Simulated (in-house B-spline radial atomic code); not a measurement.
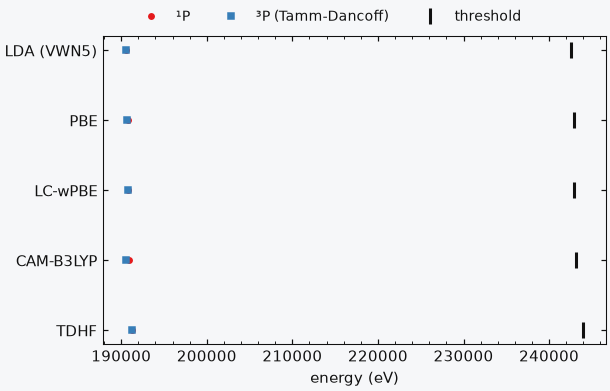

System: Og¹¹⁶⁺ in 1s2. All runs are linear response, scalar-relativistic (spin-free X2C), without spin-orbit coupling, computed with an in-house B-spline radial code. The plot shows the lowest ¹P (full response) and ³P (Tamm-Dancoff) excitations, 1s→2p, by CAM-B3LYP, LC-wPBE, LDA (VWN5), PBE and TDHF, with each method's ionisation threshold.

How do the methods compare?

The ¹P energy runs from 190.6 keV (LDA (VWN5)) to 191.3 keV (TDHF), the ³P energy from 190.5 keV (LDA (VWN5)) to 191.2 keV (TDHF). The gap between the two (full singlet less Tamm-Dancoff triplet) is smallest for LDA (VWN5) (108.2 eV) and largest for CAM-B3LYP (305.1 eV). The thresholds spread from 242.6 keV to 244.0 keV.

Time and hardware: 5 timed runs behind this needed 0.2 to 0.3 s of wall time each (median 0.2 s), on one thread of Intel Xeon Platinum 8488C (Sapphire Rapids). The hosts were shared with other jobs.
